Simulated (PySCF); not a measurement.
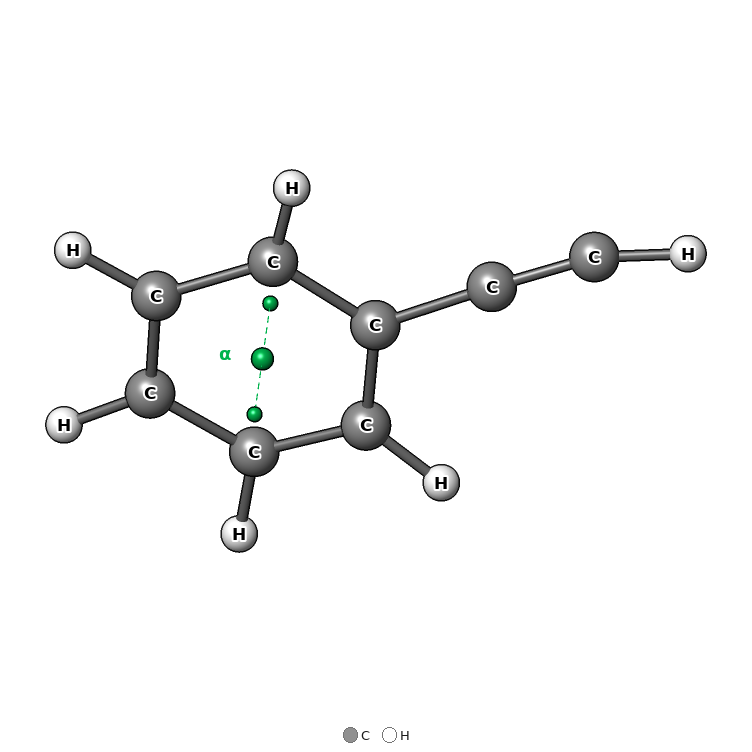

The small points mark where nucleus-independent chemical shifts (NICS) were computed: at the centre of each lettered ring and 1 Å above and below it. Geometry: a frame of a GFN2-xTB molecular-dynamics simulation, not a minimum. Level of theory: GIAO PBE0/pcSseg-1 NMR shielding, non-relativistic, gas phase (PySCF 2.14.0).

Give NICS(0), NICS(1) and the out-of-plane component NICS(1)zz for each ring (means of the two sides).

```
ring  members  NICS(0)  NICS(1)  NICS(1)zz
   α       C6     −8.3    −11.0      −27.6
```

Values in ppm.

> What do the values say about the ring currents?

Ring α: diatropic, as in an aromatic ring. NICS is one index among several.

The PBE0/pcSseg-1 NMR shielding run behind this (14 atoms in its input) took 16 s of wall time on one thread of Arm Neoverse V2, with a peak memory of 0.81 GiB. The host was shared with other jobs.
